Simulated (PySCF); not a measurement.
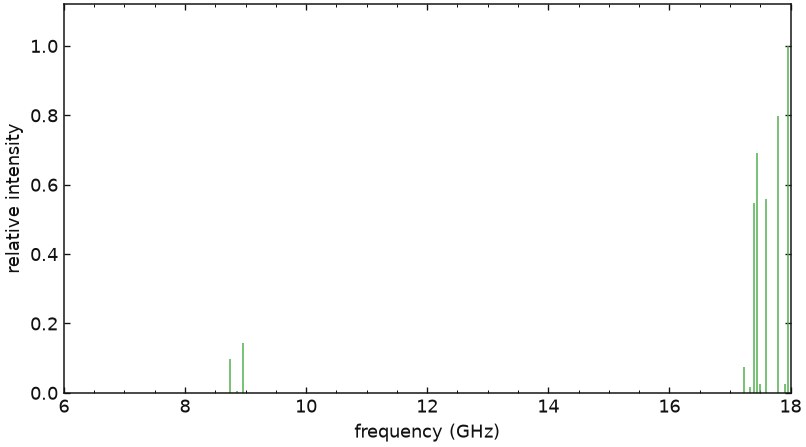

Simulated rotational absorption lines between 6 and 18 GHz at 10 K: rigid rotor with the equilibrium constants and dipole of one optimised conformer (PBE0-D3(BJ)/def2-SVP, PySCF 2.14.0), commonest isotopes; no centrifugal distortion, hyperfine structure, internal rotation or nuclear-spin weights; lines within 1 MHz of each other are summed.

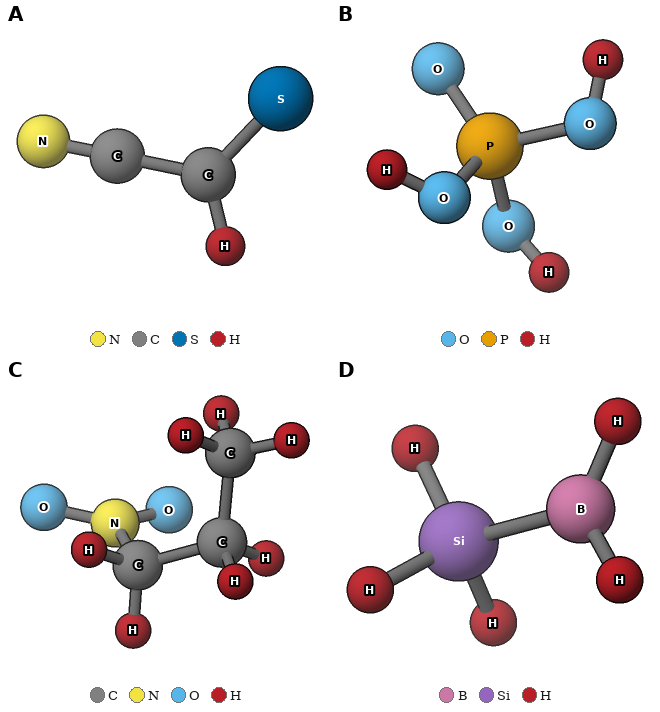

Which molecule gives this spectrum? Choose among the lettered structures.

Structure B, PH₃O₄, SMILES O=P(O)(O)O. Rotational constants A, B, C = 4.529, 4.421, 4.323 GHz, |μa|, |μb|, |μc| = 1.50, 0.32, 1.77 D.

Caveats: coarse grid, loose stop and no frequency check, small forces are noise and the end may be a saddle.

Timing: 4 timed runs behind this (PBE0-D3(BJ)/def2-SVP geometry optimisation; inputs of 5 to 13 atoms) took 3.8 s to 2.2 min of wall time each, on one thread of various AMD EPYC and Arm Neoverse processors. The hosts were shared with other jobs.
